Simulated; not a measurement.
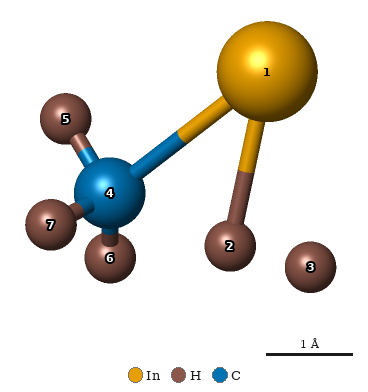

Starting structure of CH5In. The picture is a ball-and-stick view, seen from a free direction.

The reaction that was planned forms H2–H3 and breaks In1–H2, In1–H3 (atoms numbered from 1 in input order).

Theory: RKS PBE0-D4/def2-SVP.

Input file:
```yaml
crystal:
  periodic: [false, false, false]
  atoms:
    - {symbol: In, position_ang: [-1.687700, -1.086300, 0.038300]}
    - {symbol: H, position_ang: [0.192500, -0.599000, -0.784600]}
    - {symbol: H, position_ang: [0.014200, -1.326800, -1.545500]}
    - {symbol: C, position_ang: [0.216100, 0.500100, 0.436500]}
    - {symbol: H, position_ang: [-0.144500, 0.770700, 1.441100]}
    - {symbol: H, position_ang: [1.287600, 0.324300, 0.570100]}
    - {symbol: H, position_ang: [0.121900, 1.417100, -0.155800]}
basis:
  gaussian: {orbitals: def2-SVP}
hamiltonian: {xc: pbe0, dispersion: d4}
relax: {f_tol: 0.04, max_steps: 150, escape_saddle: false, constraints: [{distance: [1, 2]}, {distance: [0, 1]}, {distance: [0, 2]}]}
```

Command:
```bash
dft run in.yaml --threads 2 --pin off --events-out ev --progress --plain --max-ram 4352MiB
```

Q: Predict the outcome.

A: H2 moves most after the best rigid fit: 0.15 Å. By element the largest moves are H 0.15 Å, In 0.13 Å, C 0.10 Å. Some distances before and after: In1–C4 2.510 → 2.390 Å, C4–H6 1.094 → 1.102 Å. Bond angles that change, for instance: H2–In1–C4 40.5° → 48.0°, In1–C4–H5 93.0° → 100.0°, In1–C4–H6 131.4° → 124.9°. The energy falls by 0.040 eV in 6 geometry steps. The largest force component left free by the constraints goes from 0.31 to 0.018 eV/Å.

Final geometry:

```xyz
7

In   -1.6204   -0.9732    0.0135
H     0.2751   -0.6882   -0.8674
H     0.0175   -1.4313   -1.5897
C     0.1598    0.5443    0.5051
H    -0.1011    0.8154    1.5426
H     1.2304    0.2810    0.5083
H     0.0388    1.4521   -0.1122
```

After the run, drawn alike:

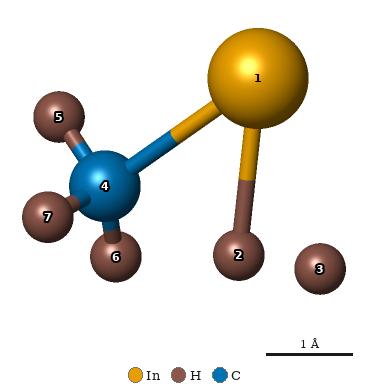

Timing: the PBE0-D4/def2-SVP run behind this (7 atoms in its input) needed 8 s of wall time on 2 threads of Arm Neoverse V2. The host was shared, and the program was a development build.
